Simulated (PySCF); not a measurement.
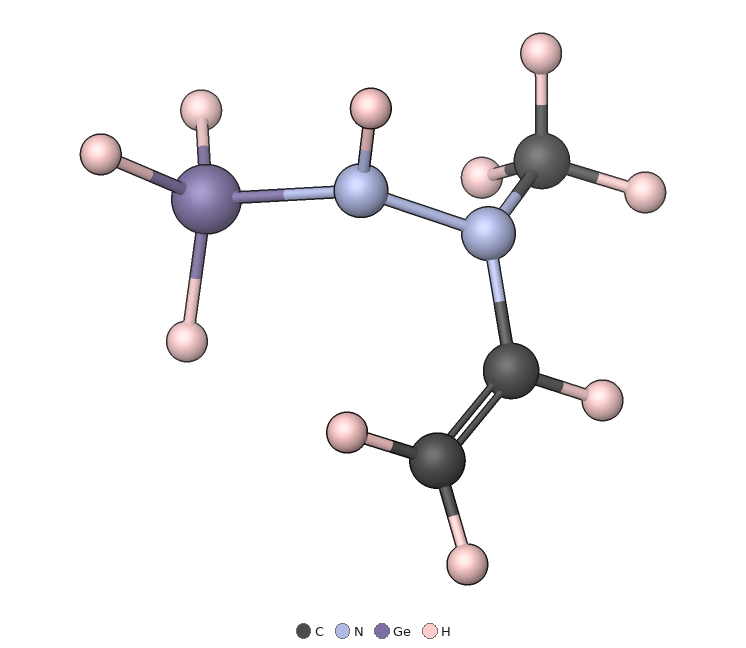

Ball-and-stick drawing of a structure. Multiple sticks mark multiple bonds (one Kekulé form).

Computed geometry: GFN2-xTB optimisation. No frequency run is at hand to confirm it as a minimum.

Describe the molecule.

It has 16 atoms: 3 carbon, 10 hydrogen, 1 germanium and 2 nitrogen (C3H10GeN2). Its SMILES string is `C=CN(C)[NH][GeH3]`. Among its groups: alkene. The point group is C1. Coordination, clear cases only: 2 C trigonal planar; 1 C tetrahedral; 1 Ge tetrahedral.

More results for the same structure follow; atom numbers are the same in all pictures, views and colours differ.

### Spin–spin coupling

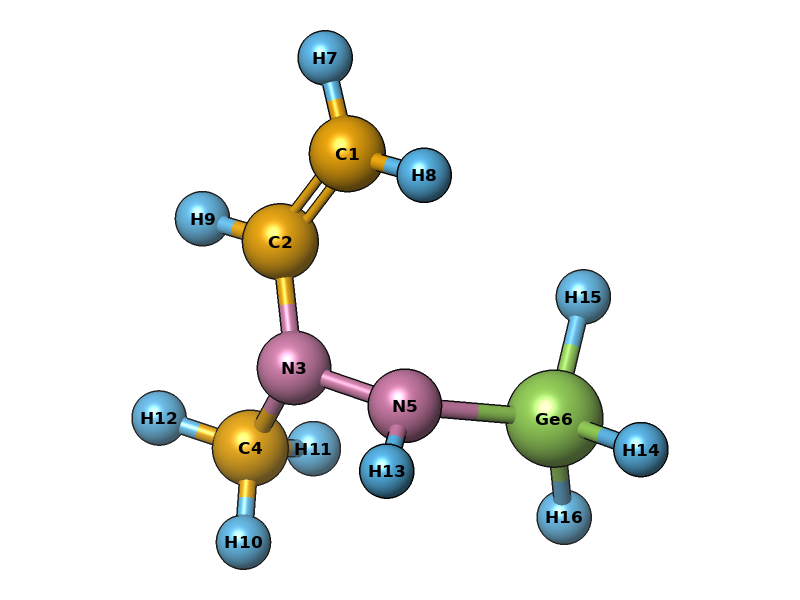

No frequency run is at hand to confirm it as a minimum. Method: B3LYP/pcJ-1 (pcSseg-1 on Ge) indirect spin-spin coupling, non-relativistic, gas phase (PySCF 2.14.0). Isotopes: 13C, 1H, 15N.

Give the spin–spin coupling constants of these pairs, with the number of bonds between them: C2/N3, N3/N5, N3/C4, C1/N3, N3/H12, N3/H10, N3/H13, N3/H9, C4/N5, C1/N5, N3/H8, N5/H9, N5/H11.

| pair | bonds apart | J (Hz) |
| --- | --- | --- |
| C2, N3 | 1 | −13.3 |
| N3, N5 | 1 | −6.0 |
| N3, C4 | 1 | −7.9 |
| C1, N3 | 2 | −1.7 |
| N3, H12 | 2 | −2.1 |
| N3, H10 | 2 | −0.9 |
| N3, H13 | 2 | −4.7 |
| N3, H9 | 2 | −8.0 |
| C4, N5 | 2 | 1.8 |
| C1, N5 | 3 | −3.8 |
| N3, H8 | 3 | −2.5 |
| N5, H9 | 3 | −5.9 |
| N5, H11 | 3 | −1.3 |

### Dipole moment

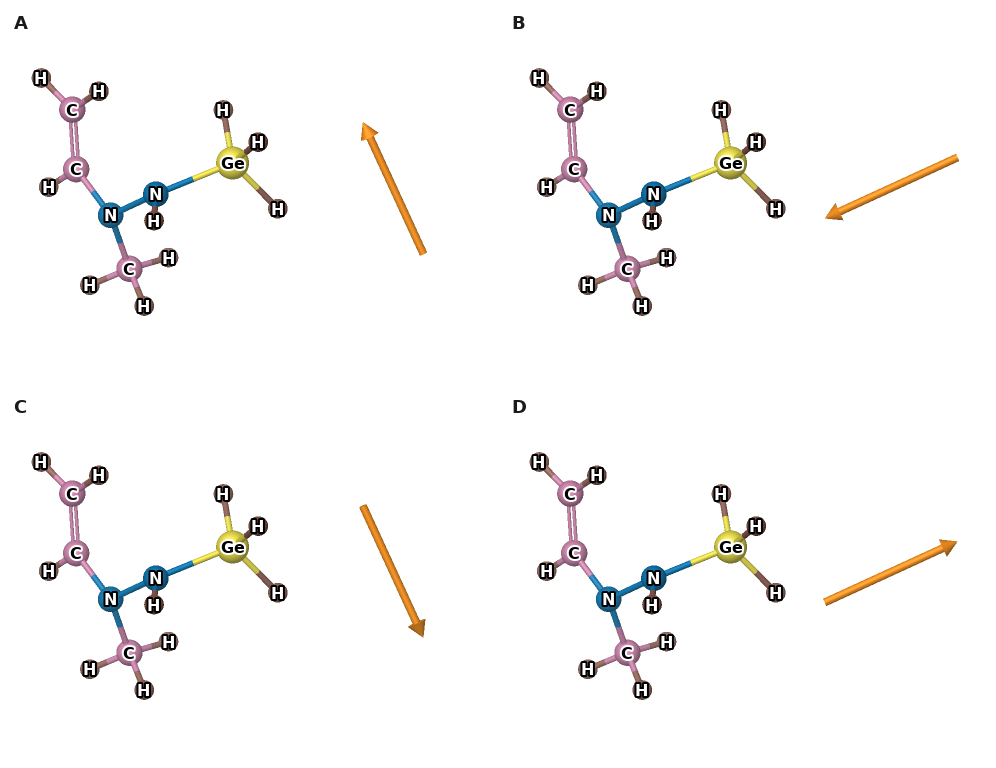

The same molecule four times, each with an arrow. No frequency run is at hand to confirm it as a minimum. Properties computed with B3LYP/pcJ-1 (pcSseg-1 on Ge), gas phase (PySCF 2.14.0).

**Which arrow points along the dipole moment, from the negative to the positive end?**

C. The dipole moment is 1.87 D.

### Quadrupole coupling

No frequency run is at hand to confirm it as a minimum. Electric field gradients from the ground-state density, B3LYP/pcJ-1 (pcSseg-1 on Ge) (PySCF 2.14.0), non-relativistic apart from any core potentials.

Give the largest field-gradient component, the quadrupole coupling constant and the asymmetry for 14N at N3 (Q = 20.44 mb), 14N at N5 (Q = 20.44 mb), 73Ge at Ge6 (Q = −196 mb), 2H at H7 (Q = 2.86 mb), 2H at H8 (Q = 2.86 mb).

```json
{"atom": "N3", "V_zz (a.u.)": "−1.409", "e²qQ/h (MHz)": "−6.77", "η": "0.40"}
{"atom": "N5", "V_zz (a.u.)": "−1.405", "e²qQ/h (MHz)": "−6.75", "η": "0.52"}
{"atom": "Ge6", "V_zz (a.u.)": "0.896", "e²qQ/h (MHz)": "−41.3", "η": "0.30"}
{"atom": "H7", "V_zz (a.u.)": "0.336", "e²qQ/h (MHz)": "0.226", "η": "0.09"}
{"atom": "H8", "V_zz (a.u.)": "0.330", "e²qQ/h (MHz)": "0.222", "η": "0.07"}
```

The geometry is semi-empirical. Around Ge such bond lengths and angles can be off by a tenth of an ångström or more and by several degrees, and values that hang on the shape move with them.

Timing: the PySCF run behind this (16 atoms in its input) took 3.2 min of wall time on one thread (processor not recorded).
